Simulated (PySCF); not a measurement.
**C$_{5}$H$_{8}$O$_{2}$Si$_{2}$ (SMILES O=C(O)[SiH]1C=C[SiH2]C=C1): density, localisation and related maps**

```yaml
atoms:
  - { symbol: O, position_ang: [3.2378, -1.3799, 0.1718] }
  - { symbol: C, position_ang: [2.2132, -0.7498, 0.2413] }
  - { symbol: O, position_ang: [2.1295, 0.3910, 0.9382] }
  - { symbol: Si, position_ang: [0.5277, -1.1985, -0.5770] }
  - { symbol: C, position_ang: [0.0557, 0.2235, -1.7158] }
  - { symbol: C, position_ang: [-0.7516, 1.2191, -1.3532] }
  - { symbol: Si, position_ang: [-1.5509, 1.3713, 0.3451] }
  - { symbol: C, position_ang: [-1.5371, -0.3217, 1.1697] }
  - { symbol: C, position_ang: [-0.7303, -1.3214, 0.8172] }
  - { symbol: H, position_ang: [2.9822, 0.6074, 1.3551] }
  - { symbol: H, position_ang: [0.7058, -2.4632, -1.2991] }
  - { symbol: H, position_ang: [0.4680, 0.2142, -2.7208] }
  - { symbol: H, position_ang: [-0.9739, 2.0009, -2.0730] }
  - { symbol: H, position_ang: [-2.9433, 1.8207, 0.1790] }
  - { symbol: H, position_ang: [-0.8166, 2.3397, 1.1717] }
  - { symbol: H, position_ang: [-2.2347, -0.4763, 1.9871] }
  - { symbol: H, position_ang: [-0.7887, -2.2648, 1.3528] }
```

Geometry: GFN2-xTB.

Method: PBE0/pcSseg-1, SCF density, gas phase, non-relativistic in PySCF.

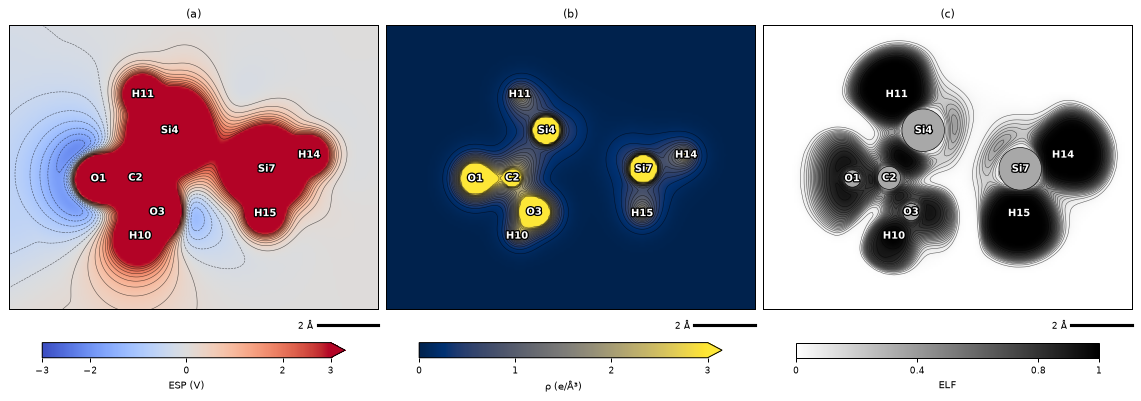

Figure 1. (a) electrostatic potential; (b) electron density; (c) ELF on the plane of atoms O1, C2 and O3. Grey discs cover the atomic cores in the ELF map.

Question: Read the bonding off the picture.

Answer: The section cuts through O, C, Si and H sites. C–O (1.20 Å): the density is about 3.3 e/Å³ at the midpoint; the ELF peaks at about 0.85 between the atoms (a short, multiple covalent bond). O–H (0.97 Å): ρ is about 3.7 e/Å³ halfway; the ELF climbs to about 1 towards the hydrogen, as it does in any bond to H: an ordinary covalent bond to hydrogen. C–O (1.34 Å): the density is about 2.4 e/Å³ at the midpoint; the ELF peaks at about 0.90 between the atoms; a shared but strongly polarised pair. C–Si (1.93 Å): ρ is about 0.91 e/Å³ halfway; the ELF peaks at about 1 between the atoms: localised, covalent bonding. The ELF also peaks beside O1, away from the bonds: lone-pair regions. In this plane, outside the dense part of the molecule, the potential is most negative (−2.1 V) near O1.

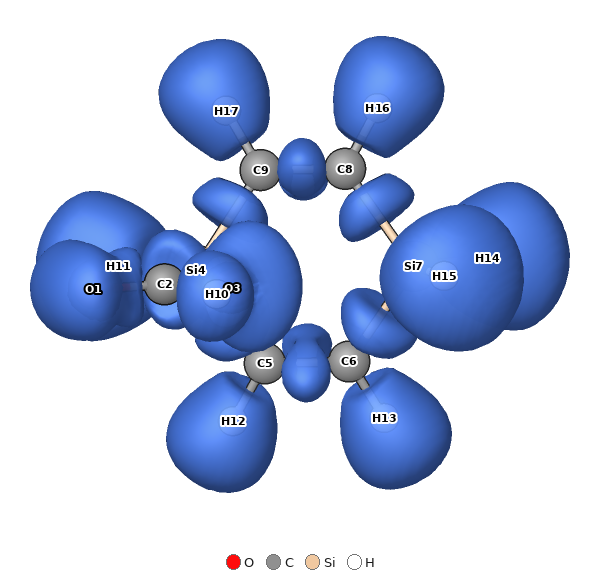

Figure 2. Isosurface of the ELF at 0.75 (blue), seen at an oblique angle. Only the valence region is drawn (cores and ρ < 0.01 e/Å³ removed).

Question: Where are the electrons localised?

Answer: At this value the surface marks out two regions between bonded C–C atoms (shared pairs), five regions between bonded C–Si atoms (shared pairs), seven regions around hydrogen nuclei, one region on O in which the atom's valence shell and bonds are merged and one joined region spread over several atoms (H, O), in which their bonds and any lone pairs are merged. Along the contacts the grid gives the following. C–C (1.33 Å): the ELF peaks at about 0.90 between the atoms: a multiple bond.

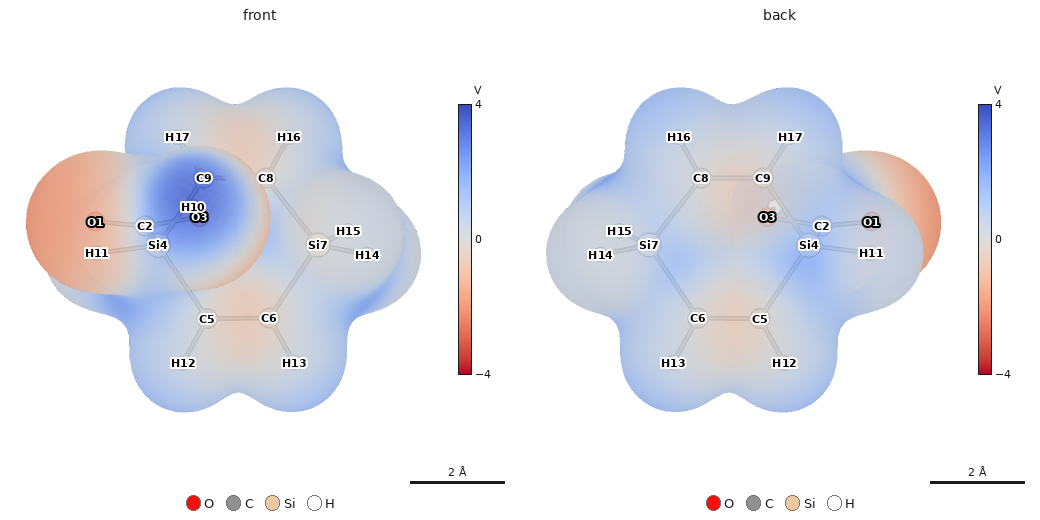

Figure 3. The electrostatic potential painted on the density surface at 0.004 e/bohr³, seen from the front and from behind; red is negative and blue positive.

Question: Describe the electrostatic potential map.

Answer: The most negative region (about −1.8 V) lies over O1, the most positive (about +3.2 V) over H10. O1 is a likely acceptor of a hydrogen bond.

Cost: the PBE0/pcSseg-1 NMR shielding run behind this (17 atoms in its input) took 74 s on one thread of Intel Xeon Platinum 8259CL, with a peak memory of 0.94 GiB. The host was shared with other jobs, which can slow a run.
